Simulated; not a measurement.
# Li2O (111) on Mg(0001): work function and capacitance, part 6 of 6

How does Li2O (111) on Mg(0001) act as a gate dielectric or work-function layer?

Plane-wave DFT, PBE-D3(BJ), built-in PAW.

So far, work function, upper face (eV): step 2 (the bare metal) 3.77; step 3 (7 atoms, units 1) 3.20; step 10 (10 atoms, units 2) 3.13; step 15 (13 atoms, units 3) 3.12.

## Step 19: Relaxing in the field, 13 atoms, units 3, field -0.1 V/Å

The opposite sign, again from the field-free geometry; the difference of the two cancels what relaxes without a field.

File input.yaml:

```yaml
crystal:
  lattice:
    - [3.2668333279, -2.9e-09, 0.0]
    - [-1.6334166614, 2.8291606533, 0.0]
    - [0.0, 0.0, 35.2034349969]
  atoms:
    - { symbol: Mg, position: [0.3333333333, 0.6666666667, 0.2556568699] }
    - { symbol: Mg, position: [0.0, 0.0, 0.3286662167] }
    - { symbol: Mg, position: [0.3333333333, 0.6666666667, 0.3997753002] }
    - { symbol: Mg, position: [0.0, 0.0, 0.4715906823] }
    - { symbol: Li, position: [0.0, 0.0, 0.561749507] }
    - { symbol: O, position: [0.6666666667, 0.3333333333, 0.5792912025] }
    - { symbol: Li, position: [0.3333333333, 0.6666666667, 0.59784138] }
    - { symbol: Li, position: [0.6666666667, 0.3333333333, 0.6352305749] }
    - { symbol: O, position: [0.3333333333, 0.6666666667, 0.6535719833] }
    - { symbol: Li, position: [0.0, 0.0, 0.671981763] }
    - { symbol: Li, position: [0.3333333333, 0.6666666667, 0.7091400073] }
    - { symbol: O, position: [0.0, 0.0, 0.7281583808] }
    - { symbol: Li, position: [0.6666666667, 0.3333333333, 0.7452229907] }
kpoints:
  mp_grid: { grid: [12, 12, 1] }
hamiltonian:
  xc: pbe
  dispersion: d3bj
scf:
  occupations: { method: fermi_dirac, width: 0.1 }
  convergence: { dr2_threshold: 1.0e-10 }
efield:
  axis: 3
  dipole_correction: true
  ramp_position: 0.97
  ramp_width: 0.06
  amplitude: -0.1
relax:
  f_tol: 0.001
  max_steps: 60
  constraints: [{ sites: [0, 1] }]
output:
  write_potential: true
  write_density: true
  volumetric_format: npy
```

Launch:

```
$ dft run input.yaml --threads 4 --pin off --max-ram 8192MiB --backend cpu --events-out ev --progress --plain --runs-dir out
```

Numbers of over 12 decimals in the logs are rounded to 6 here.

Output:

```text
[...]
Crystal: 13 atoms, lattice volume = 325.364 Å³
Basis set: ecut = 420 eV, 6489 PW (Γ), exchange–correlation on 48×48×480 points (8 copies of the dense FFT grid, shifted against one another)
Bands: 51, of which v1, the nominal top of the filled ones, is band 38 counted from 1 (37 counted from 0)
Symmetry: 6 space group operations
[...]
- { symbol: O, position: [0.666667, 0.333333, 0.579691] }
    - { symbol: Li, position: [0.333333, 0.666667, 0.598124] }
    - { symbol: Li, position: [0.666667, 0.333333, 0.635507] }
    - { symbol: O, position: [0.333333, 0.666667, 0.653971] }
    - { symbol: Li, position: [-3.422305747827978e-17, -2.303992495515086e-17, 0.672253] }
    - { symbol: Li, position: [0.333333, 0.666667, 0.709437] }
[...]
- { symbol: Li, position: [0.666667, 0.333333, 0.745445] }
[key lines of the parts left out:]
SCF converged after 10 iterations
Free energy (F): -10636.361973 eV
Fermi energy:    0.879552 eV
Dipole field:    D = -0.036746 V/Å  (p = -0.066073 e·Å, saw-weighted, corrected)
```

The job ended after 2.1 min (4 threads of Intel Xeon at 2.50GHz (Skylake/Cascade Lake), shared host; peak memory 0.83 GiB).

The relaxation took 5 steps and lowered the energy by 4.0e-4 eV; the largest force on the free atoms ends at 6.7e-4 eV/Å.

The dipole is -0.0661 e·Å.

## Step 20: Work function against thickness

This step: plane-wave DFT, PBE-D3(BJ), built-in PAW; work function against the film's thickness.

The runs are now put side by side.

The work function, upper face by units of the film:

```csv
units of the film,"work function, upper face (eV)"
0.00,3.77
1.00,3.20
2.00,3.13
3.00,3.12
```

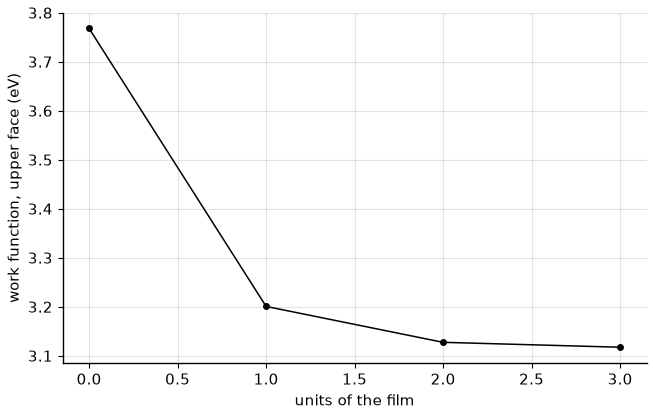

Work function, upper face against units of the film.

Dipole along the normal against units of the film:

| units of the film | dipole along the normal (e·Å) |
| --- | --- |
| 0.00 | -1.0e-4 |
| 1.00 | 0.0286 |
| 2.00 | 0.0324 |
| 3.00 | 0.0329 |

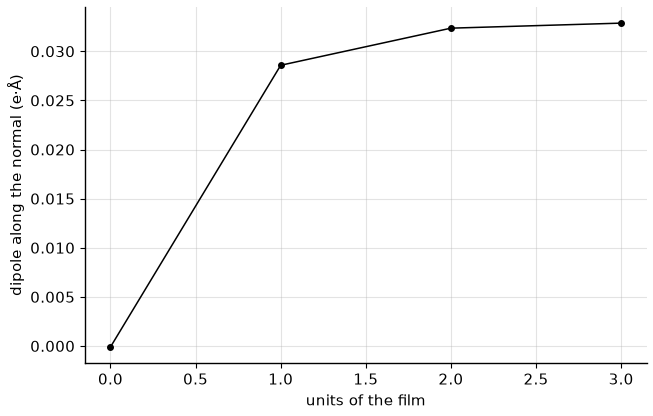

Dipole along the normal, plotted against units of the film.

## Step 21: A changed input

This step: plane-wave DFT, PBE-D3(BJ), built-in PAW.

System of this step: 1 unit of Li2O (111) on Mg(0001). The cell holds 7 atoms: 4 Mg, 2 Li and 1 O. Its edges and angles: a = 3.267 Å, b = 3.267 Å, c = 29.869 Å, α = 90.0°, β = 90.0°, γ = 120.0°. Regions: metal, 4 atoms (4 Mg); film, 3 atoms (2 Li and 1 O). Vacuum lies along c.

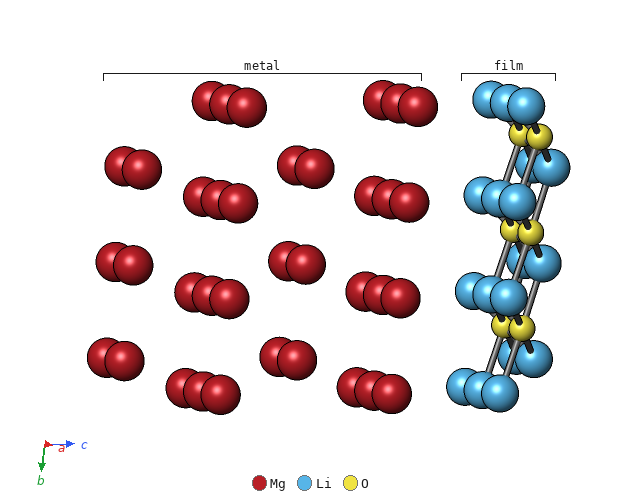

The cell of this step (magnesium red, lithium blue, oxygen yellow). Bonds to atoms that aren't drawn are left out. 2×3×1 cells are drawn. Some periodic images of atoms are drawn too.

An input spoilt on purpose, to show how the run answers: it repeats the earlier run at 0.1 V/Å, 1 unit with crystal.atoms[0].spin to 2.0, and scf.max_iter set to 75.

File input.yaml:

```yaml
crystal:
  lattice:
    - [3.2668333279, -2.9e-09, 0.0]
    - [-1.6334166614, 2.8291606533, 0.0]
    - [0.0, 0.0, 29.8687185096]
  atoms:
    - { symbol: Mg, position: [0.3333333333, 0.6666666667, 0.3013185851], spin: 2.0 }
    - { symbol: Mg, position: [0.0, 0.0, 0.3873678006] }
    - { symbol: Mg, position: [0.3333333333, 0.6666666667, 0.4711619952] }
    - { symbol: Mg, position: [0.0, 0.0, 0.5557965679] }
    - { symbol: Li, position: [0.0, 0.0, 0.6623771274] }
    - { symbol: O, position: [0.6666666667, 0.3333333333, 0.6839980045] }
    - { symbol: Li, position: [0.3333333333, 0.6666666667, 0.7042794202] }
kpoints:
  mp_grid: { grid: [12, 12, 1] }
hamiltonian:
  xc: pbe
  dispersion: d3bj
scf:
  occupations: { method: fermi_dirac, width: 0.1 }
  convergence: { dr2_threshold: 1.0e-10 }
  max_iter: 75
efield:
  axis: 3
  dipole_correction: true
  ramp_position: 0.97
  ramp_width: 0.06
  amplitude: 0.1
output:
  write_potential: true
  write_density: true
  volumetric_format: npy
```

Output:

```text
Error: inconsistent input (magnetization.spin_polarized): false but per-atom `spin:`, `per_species`, `initial_magnetization`, `magnetic_field`, or `spin_locking` is set
```

The job ended after 0.06 s (4 threads; peak memory 0.038 GiB).

The program refused the input before any cycle.

The program's message: “Error: inconsistent input (magnetization.spin_polarized): false but per-atom `spin:`, `per_species`, `initial_magnetization`, `magnetic_field`, or `spin_locking` is set”

The fault put into the input: a moment without spin polarisation.

## Step 22: What came out

| Quantity | Value |
| --- | --- |
| work function of the strained metal | 3.77 eV |
| work function with 1 unit | 3.20 eV |
| work function with 2 units | 3.13 eV |
| work function with 3 units | 3.12 eV |
| vacuum-equivalent thickness, 1 units, atoms held | -0.415 Å |
| vacuum-equivalent thickness, 1 units, atoms relaxed | -0.881 Å |

**Reading.** The thickest film changes the work function by -0.65 eV, to 3.12 eV; no ε of the film was obtained. The change is set by the first layers and then levels off. A fall is what compression of the metal's electron tail, or electrons passing from film to metal, would give. In some field runs the program warns of electrons in the vacuum, so the response of those films is left out. Film thickness counts from the metal's top layer to the film's top atom, and the fit includes the thinnest film, which has no interior. The metal is strained by 1.8 % against its tabulated lattice to fit the film, and one registry was run.

[Logs are printed without paths, hosts, clocks, repeated set-up lines and the standing remarks that a program may print on its own settings, such as how far it seeks lower states.]

[Hosts, paths, dates, database ids (printed as entryN), source tags and the programs' standing remarks are cut or masked in the printed files.]

[Maps of the electrostatic potential energy from the program leave out the sawtooth potential of an applied field or a dipole correction, so their vacuum need not be flat; planar profiles and work functions include it.]
